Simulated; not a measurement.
# Single-point calculation, with input and output: CH3AlO

CH3AlO, computed with wB97X-V/aug-pcseg-1, RKS.

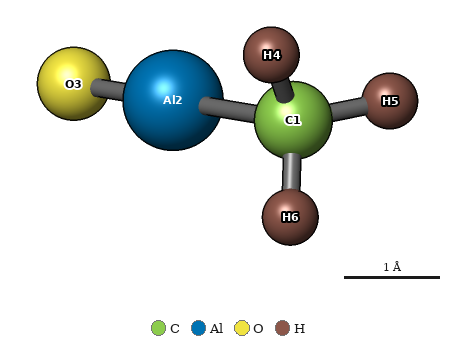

Figure 1. The structure as given in the input (ball-and-stick view, seen at a tilt; atoms are numbered from 1 in the order of the input). Sticks mark near contacts. Bond lengths as drawn: Al–C 1.93 Å, Al–O 1.60 Å and C–H 1.09 Å.

**Input**
```yaml
crystal:
  periodic: [false, false, false]
  atoms:
    - {symbol: C, position_ang: [-0.412520, 0.498220, -0.315400]}
    - {symbol: Al, position_ang: [0.696680, -0.841380, 0.532500]}
    - {symbol: O, position_ang: [1.611680, -1.946280, 1.232100]}
    - {symbol: H, position_ang: [0.065180, 1.479120, -0.263900]}
    - {symbol: H, position_ang: [-1.383620, 0.560920, 0.180800]}
    - {symbol: H, position_ang: [-0.577420, 0.249420, -1.366100]}
basis:
  gaussian:
    orbitals: aug-pcseg-1.json
hamiltonian:
  xc: {name: wB97X-V}
```

Hardware: 1 thread of Intel Xeon @ 2.50GHz (Skylake/Cascade Lake), 189 GiB of memory available, shared host.

Run as:
```bash
dft run molecule.yaml --threads 1 --pin off --max-ram 2610MiB --events-out events.jsonl --progress --plain --runs-dir runs
```

**Output**
```
Functional definition: wB97X-V
  name "wB97X-V"
  parameter omega = 0.3/bohr
  parameter cx = 0.167
  parameter cx1 = 0.603
  parameter cx2 = 1.194
  parameter css0 = 0.556
  parameter css1 = -0.257
  parameter cos0 = 1.219
  parameter cos1 = -1.850
  parameter b = 6.0
  parameter c = 0.01
  exchange = spin_sum(e_x_unif_sr(omega)*poly(b97_u_x, 1 - cx, cx1, cx2)) + cx*exact_x_sr(omega) + exact_x_lr(omega)
  correlation = spin_sum(e_c_pw_same_spin*poly(b97_u_same, css0, css1))
      + integral(e_c_pw_opposite_spin*poly(b97_u_opposite, cos0, cos1)) + vv10(b, c)
866 factors; their error is unknown
379 factors; integrals over basis functions are off by at most 2.0e-5 eV
mean field evaluation 1: about -9715.5518 eV, gradient 7.3e1 eV
mean field evaluation 2: about -9677.0997 eV, gradient 1.5e2 eV
mean field evaluation 4: about -9726.5134 eV, gradient 6.4e0 eV
mean field evaluation 8: about -9726.6114 eV, gradient 3.8e-2 eV
mean field evaluation 16: about -9726.6668 eV, gradient 1.5e-5 eV
mean field -9726.66680946 eV, -357.4484122760 hartree, gradient 1.5e-5 eV, S^2 0.000000; 0 other end points of the search recorded, 0 dependent functions left out
reference -9726.66680634 eV, -357.4484121616 hartree; 15, 15 occupied and 85, 85 virtual orbitals, 866 factors
Total energy: -9726.66680634 eV, -357.4484121616 hartree
```

**Summary**

```csv
quantity,value
outcome,converged
total energy,−357.448412 hartree
basis functions,100
SCF solution under orbital rotations,stable
wall time,14 s
peak memory,0.24 GiB
```
